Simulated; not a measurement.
# STM images of Al(332)

Constant-current images of Al(332), simulated with PBE, 20 × 6 k-points in the plane, at a sample bias of −1 V and +1 V. Heights count from the topmost atom.

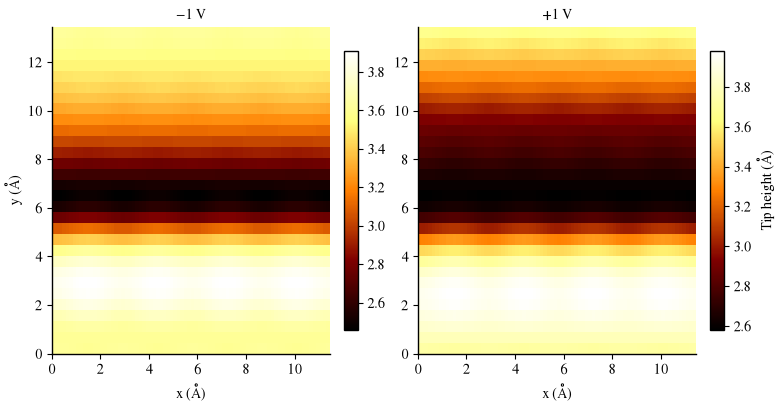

At −1 V, where electrons tunnel out of filled states of the sample, the tip stands highest along rows of Al atoms, the edges of this face's steps, and its height varies by 1.45 Å. At +1 V, where electrons tunnel into empty states of the sample, the tip stands highest along rows of Al atoms, the edges of this face's steps, and its height varies by 1.40 Å. Both polarities show the maximum at the same kind of site. The images rest on the density of states at the tip's centre (Tersoff–Hamann), without a real tip's shape or forces.

Run time: 9.5 min on 2 threads of Arm Neoverse N1, shared host (SCF and DOS, PBE, Al, 21 atoms, k-mesh 20×6×1, cutoff 420 eV).
